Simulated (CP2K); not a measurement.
**C2H4OSi (SMILES C1=C[SiH2]O1): MNDO**

Aim: the energy difference between two shapes of C2H4OSi at MNDO, from 2 runs. 

Program for the calculation: CP2K 2026.2.

3 further runs of the same task are left out: 2 that didn't finish, 1 set aside as unsound or not needed.

## Step 1: The structure to begin with

The species is C2H4OSi (8 atoms), meant as a singlet with charge 0. SMILES: `C1=C[SiH2]O1`. The shape is that of a GFN2-xTB optimisation.

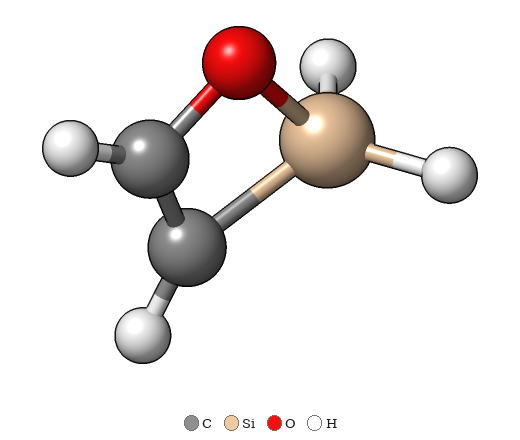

Viewed from a chosen angle; carbon grey, silicon light orange, oxygen red, hydrogen white.

## Step 2: Energy and gradient at MNDO

File run.py:

```python
import numpy as np
from ase import Atoms
from ase.calculators.cp2k import CP2K

atoms = Atoms(['C', 'C', 'Si', 'O', 'H', 'H', 'H', 'H'],
              positions=[(-0.678560, 0.805690, -0.477310),
                         (0.209430, 0.841220, 0.517270),
                         (0.461070, -0.995330, 0.171750),
                         (-0.714940, -0.487280, -0.956710),
                         (-1.324770, 1.528370, -0.946960),
                         (0.511990, 1.664470, 1.131750),
                         (1.663770, -1.404480, -0.531430),
                         (-0.128000, -1.952660, 1.091640)])
atoms.set_cell([15.0, 15.6, 14.1])
atoms.center()
cp2k_input = """
&FORCE_EVAL
 METHOD QUICKSTEP
 &DFT
  &QS
   METHOD MNDO
   EPS_DEFAULT 1.0E-10
   &SE
    &COULOMB
     CUTOFF [angstrom] 50
     RC_RANGE [angstrom] 0
    &END COULOMB
    &EXCHANGE
     CUTOFF [angstrom] 50
     RC_RANGE [angstrom] 0
    &END EXCHANGE
   &END SE
  &END QS
  &POISSON
   PERIODIC NONE
   POISSON_SOLVER ANALYTIC
  &END POISSON
  &SCF
   SCF_GUESS ATOMIC
   EPS_SCF 1.0E-07
   MAX_SCF 150
   &DIAGONALIZATION
    ALGORITHM STANDARD
   &END DIAGONALIZATION
   &MIXING
    METHOD DIRECT_P_MIXING
    ALPHA 0.4
   &END MIXING
  &END SCF
  &PRINT
   &MOMENTS
    PERIODIC F
    REFERENCE COM
    MAX_MOMENT 1
   &END MOMENTS
   &MO ON
    ENERGIES T
    OCCUPATION_NUMBERS T
    NDIGITS 6
    &EACH
     QS_SCF 0
    &END EACH
    ADD_LAST NUMERIC
   &END MO
   &HIRSHFELD OFF
   &END HIRSHFELD
  &END PRINT
 &END DFT
 &SUBSYS
 &END SUBSYS
&END FORCE_EVAL
"""
calculator = CP2K(command="cp2k.psmp -s", label="calc", inp=cp2k_input, basis_set=None, basis_set_file=None, potential_file=None, pseudo_potential=None, xc=None, cutoff=None, max_scf=None, charge=None, uks=False,
            force_eval_method=None, print_level="LOW", poisson_solver=None, stress_tensor=False)
atoms.calc = calculator
print("E / eV:", round(atoms.get_potential_energy(), 6))
forces = atoms.get_forces()
print(np.array2string(forces, precision=5, suppress_small=True))
print("largest force / (eV/A): %.4f" % np.linalg.norm(forces, axis=1).max())
```

On the command line:

```console
$ OMP_NUM_THREADS=1 python run.py
```

Standard output:

```text
E / eV: -721.563955
[[-1.29472 -0.59934 -1.63568]
 [ 1.38758 -1.76621  0.93078]
 [ 0.5724   0.25232  0.73143]
 [-0.25155  0.71089 -0.03454]
 [-0.22855  0.33624 -0.13819]
 [ 0.11866 -0.07316  0.1065 ]
 [-1.12795  0.27011  0.90704]
 [ 0.82412  0.86916 -0.86735]]
largest force / (eV/A): 2.4313
```

calc.out, shortened:

```text
CP2K| version string:                                       CP2K version 2026.2
[...]
 GLOBAL| Method name                                                        CP2K
[...]
 GLOBAL| Run type                                                   ENERGY_FORCE
[...]
 *** WARNING in qs_kind_types.F:2264 :: Information provided in the input ***
 *** file regarding BASIS for KIND <C> will be ignored!                   ***
 *** WARNING in qs_kind_types.F:2264 :: Information provided in the input ***
 *** file regarding BASIS for KIND <Si> will be ignored!                  ***
 *** WARNING in qs_kind_types.F:2264 :: Information provided in the input ***
 *** file regarding BASIS for KIND <O> will be ignored!                   ***
 *** WARNING in qs_kind_types.F:2264 :: Information provided in the input ***
 *** file regarding BASIS for KIND <H> will be ignored!                   ***
[...]
                             - Atoms:                                          8
[...]
                             - Spherical basis functions:                     20
[...]
 Number of electrons:                                                         22
[...]
     1 P_Mix/Diag. 0.40E+00    0.0     0.76356568       -20.6566074221 -2.07E+01
[...]
    17 DIIS/Diag.  0.70E-07    0.0     0.00000009       -26.5169885901 -1.21E-13
  *** SCF run converged in    17 steps ***
  Core-core repulsion energy [eV]:                           1298.51153027934379
  Core Hamiltonian energy [eV]:                             -1143.68714820590344
  Two-electron integral energy [eV]:                        -1752.77667463752823
  Electronic energy [eV]:                                   -2020.07548552466778
  Total energy [eV]:                                         -721.56395524532388
  Atomic reference energy [eV]:                               720.47560925884102
  Heat of formation [kcal/mol]:                               -25.09785666744244
[...]
 SE_DIPOLE| Moment [Debye]         -1.16304498       0.46056832      -1.12631869
 SE_DIPOLE| Derivative [a.u.]       0.00000000       0.00000000       0.00000000
 ENERGY| Total FORCE_EVAL ( QS ) energy [hartree]            -26.516988590106997
[...]
```

It took 1.2 s on 1 thread of Arm Neoverse N1, shared host; peak memory 0.14 GiB.

## Step 3: The distorted shape

File cp2k_ase.py:

```python
import numpy as np
from ase import Atoms
from ase.calculators.cp2k import CP2K

atoms = Atoms(['C', 'C', 'Si', 'O', 'H', 'H', 'H', 'H'],
              positions=[(-0.589758, 0.809243, -0.377848),
                         (0.209430, 0.841220, 0.517270),
                         (0.461070, -0.995330, 0.171750),
                         (-0.714940, -0.487280, -0.956710),
                         (-1.324770, 1.528370, -0.946960),
                         (0.511990, 1.664470, 1.131750),
                         (1.663770, -1.404480, -0.531430),
                         (-0.128000, -1.952660, 1.091640)])
atoms.set_cell([15.0, 15.6, 14.1])
atoms.center()
cp2k_input = """
&FORCE_EVAL
    METHOD Quickstep
    &DFT
        CHARGE 0
        MULTIPLICITY 1
        &QS
            METHOD MNDO
            EPS_DEFAULT 1.0E-10
            &SE
                &COULOMB
                    CUTOFF [angstrom] 50
                    RC_RANGE [angstrom] 0
                &END COULOMB
                &EXCHANGE
                    CUTOFF [angstrom] 50
                    RC_RANGE [angstrom] 0
                &END EXCHANGE
            &END SE
        &END QS
        &POISSON
            PERIODIC NONE
            POISSON_SOLVER ANALYTIC
        &END POISSON
        ! self-consistent field
        &SCF
            SCF_GUESS ATOMIC
            EPS_SCF 1.0E-07
            MAX_SCF 150
            &DIAGONALIZATION
                ALGORITHM STANDARD
            &END DIAGONALIZATION
            &MIXING
                METHOD DIRECT_P_MIXING
                ALPHA 0.4
            &END MIXING
        &END SCF
        ! extra output
        &PRINT
            &MOMENTS
                PERIODIC F
                REFERENCE COM
                MAX_MOMENT 1
            &END MOMENTS
            &MO ON
                ENERGIES T
                OCCUPATION_NUMBERS T
                NDIGITS 6
                &EACH
                    QS_SCF 0
                &END EACH
                ADD_LAST NUMERIC
            &END MO
            &HIRSHFELD OFF
            &END HIRSHFELD
        &END PRINT
    &END DFT
    ! structure
    &SUBSYS
    &END SUBSYS
&END FORCE_EVAL
"""
calc = CP2K(command="cp2k.psmp -s", label="gas", inp=cp2k_input, basis_set=None, basis_set_file=None, potential_file=None, pseudo_potential=None, xc=None, cutoff=None, max_scf=None, charge=None, uks=False,
            force_eval_method=None, print_level="LOW", poisson_solver=None, stress_tensor=False)
atoms.calc = calc
print("E / eV:", round(atoms.get_potential_energy(), 6))
forces = atoms.get_forces()
print(np.array2string(forces, precision=5, suppress_small=True))
print("largest force / (eV/A): %.4f" % np.linalg.norm(forces, axis=1).max())
```

On the command line:

```console
$ OMP_NUM_THREADS=1 python cp2k_ase.py
```

Standard output:

```text
E / eV: -720.293011
[[-12.00128  -0.03492 -13.29036]
 [  8.90623  -1.22577   9.43342]
 [  0.72376  -0.61123   0.60558]
 [  0.48738   1.86274   1.17417]
 [  1.76879  -1.17027   1.56038]
 [  0.37921   0.01744   0.4255 ]
 [ -1.1021    0.28325   0.92746]
 [  0.83802   0.87875  -0.83616]]
largest force / (eV/A): 17.9071
```

gas.out, shortened:

```text
CP2K| version string:                                       CP2K version 2026.2
[...]
 GLOBAL| Method name                                                        CP2K
[...]
 GLOBAL| Run type                                                   ENERGY_FORCE
[...]
 *** WARNING in qs_kind_types.F:2264 :: Information provided in the input ***
 *** file regarding BASIS for KIND <C> will be ignored!                   ***
 *** WARNING in qs_kind_types.F:2264 :: Information provided in the input ***
 *** file regarding BASIS for KIND <Si> will be ignored!                  ***
 *** WARNING in qs_kind_types.F:2264 :: Information provided in the input ***
 *** file regarding BASIS for KIND <O> will be ignored!                   ***
 *** WARNING in qs_kind_types.F:2264 :: Information provided in the input ***
 *** file regarding BASIS for KIND <H> will be ignored!                   ***
[...]
                             - Atoms:                                          8
[...]
                             - Spherical basis functions:                     20
[...]
 Number of electrons:                                                         22
[...]
     1 P_Mix/Diag. 0.40E+00    0.0     0.73405481       -20.5813387594 -2.06E+01
[...]
    17 DIIS/Diag.  0.45E-07    0.0     0.00000004       -26.4702822621 -4.97E-14
  *** SCF run converged in    17 steps ***
  Core-core repulsion energy [eV]:                           1306.21946994235213
  Core Hamiltonian energy [eV]:                             -1144.47280294003212
  Two-electron integral energy [eV]:                        -1764.07935685499365
  Electronic energy [eV]:                                   -2026.51248136752906
  Total energy [eV]:                                         -720.29301142517693
  Atomic reference energy [eV]:                               720.47560925884102
  Heat of formation [kcal/mol]:                                 4.21080641083236
[...]
 SE_DIPOLE| Moment [Debye]         -1.39911480       0.40230413      -1.40720799
 SE_DIPOLE| Derivative [a.u.]       0.00000000       0.00000000       0.00000000
 ENERGY| Total FORCE_EVAL ( QS ) energy [hartree]            -26.470282262091949
[...]
```

Wall time 1.2 s (1 thread of Arm Neoverse N1, shared host); peak memory 0.14 GiB.

## Step 4: Summary of results

At MNDO:

| quantity | value |
| --- | --- |
| first shape: total energy | -26.51699 Eh |
| first shape: dipole moment | 1.68 D |
| first shape: HOMO energy | -9.29 eV |
| first shape: heat of formation | -25.1 kcal/mol |
| distorted shape: total energy | -26.47028 Eh |
| distorted shape: dipole moment | 2.02 D |
| distorted shape: HOMO energy | -10.10 eV |
| distorted shape: heat of formation | 4.2 kcal/mol |
| energy change with the atoms displaced | 1.271 eV |

**Reading.** With the atoms displaced the energy rises by 1.27 eV (29 kcal/mol). The first shape isn't relaxed at this level, so the change isn't measured from a minimum.
